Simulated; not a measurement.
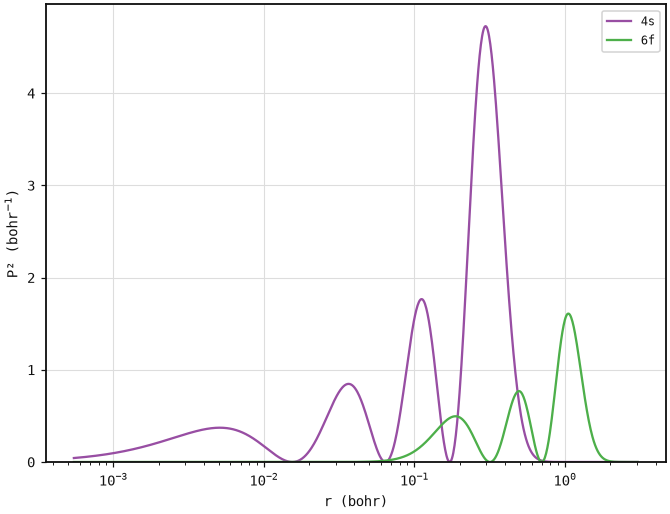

U⁴¹⁺ (Z = 92, 51 electrons) in the configuration [Kr] 4d10 4f4 6f1. The calculation used the in-house radial solver at this level: scalar-relativistic Kohn-Sham, BLYP, spin-unpolarised, spherical densities, finite nucleus.

The plot shows the radial probability densities P² of 6f and 4s.

Question: Read the plot.

Answer: 4s: outer maximum at 0.297 bohr, ⟨r⟩ = 0.306 bohr, 3 nodes, eigenvalue −2946 eV; 6f: outer maximum at 1.05 bohr, ⟨r⟩ = 0.985 bohr, 2 nodes, eigenvalue −753.2 eV.

The run behind this took 0.17 s on one thread (processor not recorded).
